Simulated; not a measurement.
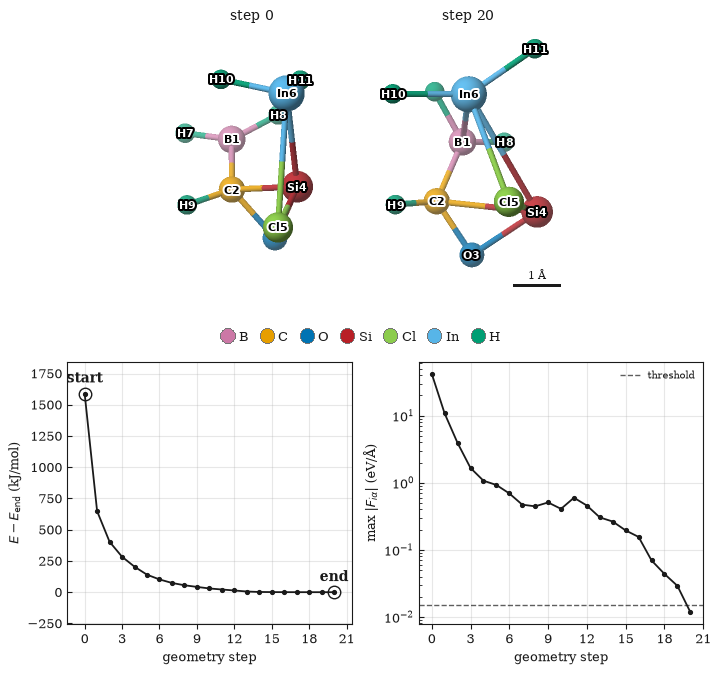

First and last geometry of a relaxation of CH5BClInOSi, with the history of the run. The picture is a ball-and-stick view, seen from a free direction.

The run was meant to prepare an end point of a later path (torsion) calculation, from a guessed geometry; whether the relaxed structure still is that end point isn't judged here.

Computed with RKS revPBE-D4/def2-SVP. Settings: no spin polarisation; force threshold 0.015 eV/Å; at most 40 steps.

Q: Did the run converge, and what did it change?

A: It converged. H7 moves most after the best rigid fit: 1.70 Å. Largest moves by element: H 1.70 Å, In 1.10 Å, Si 1.04 Å, Cl 0.68 Å, B 0.59 Å, O 0.55 Å. Some distances before and after: In6–H7 4.954 → 2.397 Å, B1–In6 4.084 → 2.667 Å, Si4–In6 2.470 → 3.205 Å, In6–H11 0.992 → 1.720 Å. New bonds form, among them: B1–In6 (4.08 → 2.67 Å). Among the angles between lasting bonds that change: H10–In6–H11 86.8° → 142.0°, B1–C2–Si4 116.7° → 80.1°, C2–Si4–Cl5 112.3° → 88.9°. After 20 geometry steps the energy has fallen by 1589.7 kJ/mol. Largest force component: 42 eV/Å at the start, 0.012 eV/Å at the end. The run took 65 s on 2 threads of AMD EPYC 7R13 Processor (Zen 3), with other jobs on the host, peak memory 0.24 GiB.
